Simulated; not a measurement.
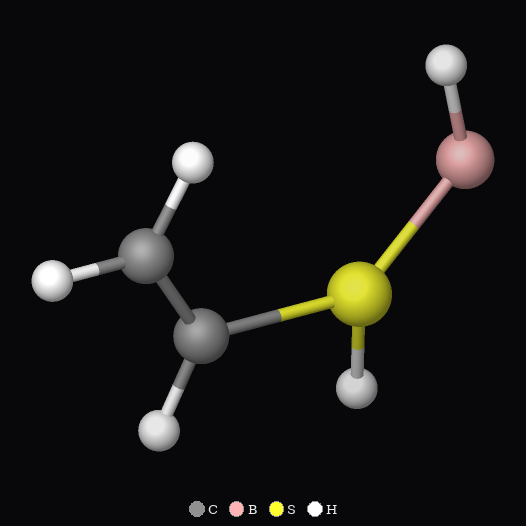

Every bond is drawn as one stick, whatever its order.

The computed structure is the end point of a PBE0-D4/def2-TZVP optimisation. No frequency run is at hand to confirm it as a minimum.

**Give the formula.**

C2H5BS, 9 atoms: 2 carbon, 5 hydrogen, 1 boron and 1 sulfur.

**Count the bonded pairs by element.**

3 C–H, 1 C–C, 1 S–H, 1 B–S, 1 C–S, 1 B–H. Sticks follow a distance rule.

The parts below concern this one geometry. Atoms keep their numbers from picture to picture.

## Charges

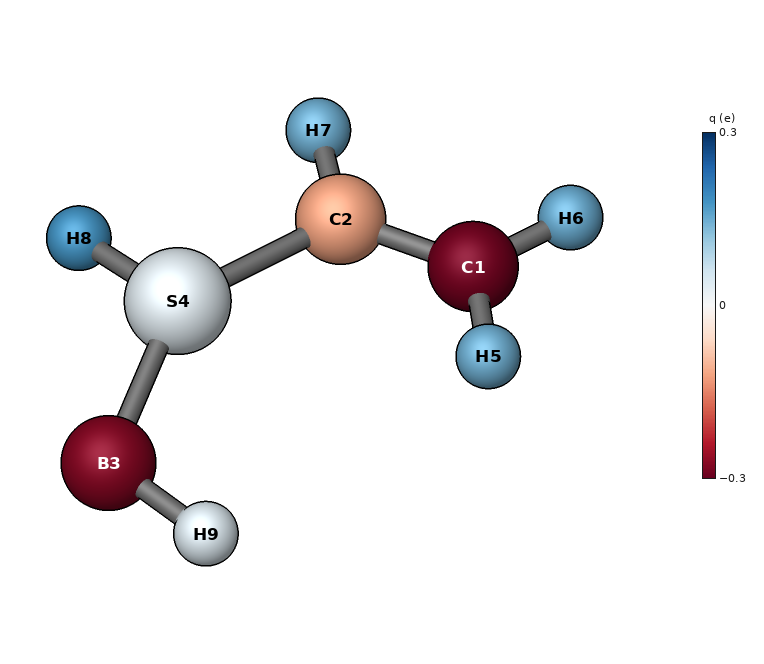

Atoms are coloured by their Mulliken charges. No frequency run is at hand to confirm it as a minimum. Level of theory: RKS PBE0-D4/def2-TZVP.

**Which atom carries the highest charge (most positive or least negative)?**

H8 (0.18 e).

**And the lowest?**

C1 (−0.29 e).

Give the Mulliken charges atom by atom.

| atom | value (e) |
| --- | --- |
| C1 | −0.29 |
| C2 | −0.12 |
| B3 | −0.28 |
| S4 | 0.03 |
| H5 | 0.14 |
| H6 | 0.15 |
| H7 | 0.14 |
| H8 | 0.18 |
| H9 | 0.04 |

## Electronic properties

No frequency run is at hand to confirm it as a minimum. Properties computed with RKS PBE0-D4/def2-TZVPP.

**What is the dispersion correction?**

−14.8 kJ/mol.

**Estimate the HOMO energy (Kohn–Sham orbital).**

−5.26 eV.

**Give the LUMO energy (Kohn–Sham orbital) at this level.**

−1.62 eV.

## Dipole moment

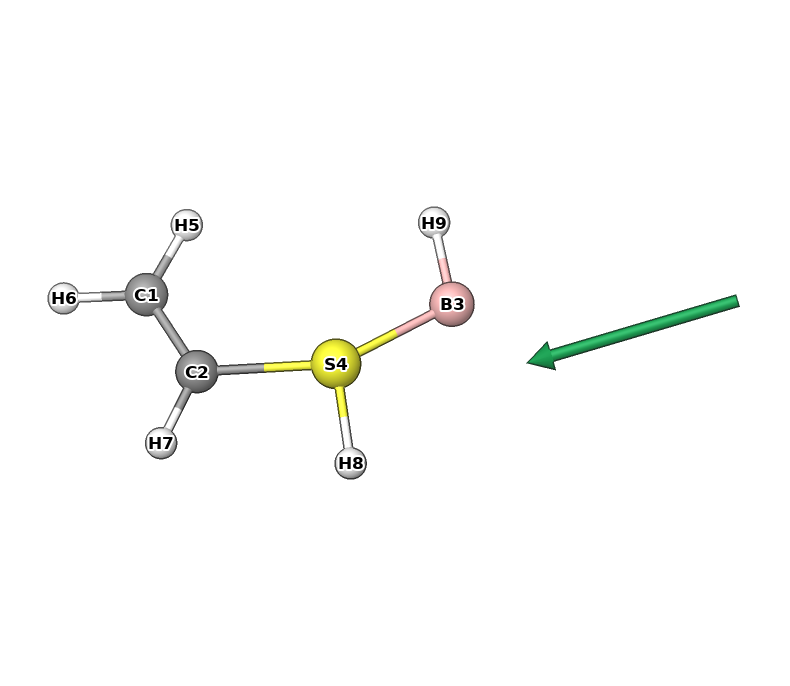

The arrow beside the molecule shows the direction of the dipole moment, from the negative to the positive end (its length means nothing). No frequency run is at hand to confirm it as a minimum. Properties computed with RKS PBE0-D4/def2-TZVP.

**How large is the dipole moment?**

3.97 D; it points from the side of B3, H9 to the side of H6 (the outermost atoms at the two ends).

Mulliken values depend strongly on the basis set and can even reverse the polarity of a bond.

Wall time of the runs with 9 atoms in the input: PBE0-D4/def2-TZVPP, 2.9 s; PBE0-D4/def2-TZVP, 47 s. They ran on 2 threads of Arm Neoverse V2. Launch command: `dft run in.yaml --threads 2 --pin off --events-out ev --progress --plain --max-ram 4352MiB`. Each time covers all that its run computed. The hosts were shared, so the times are rough. The program was a development build.
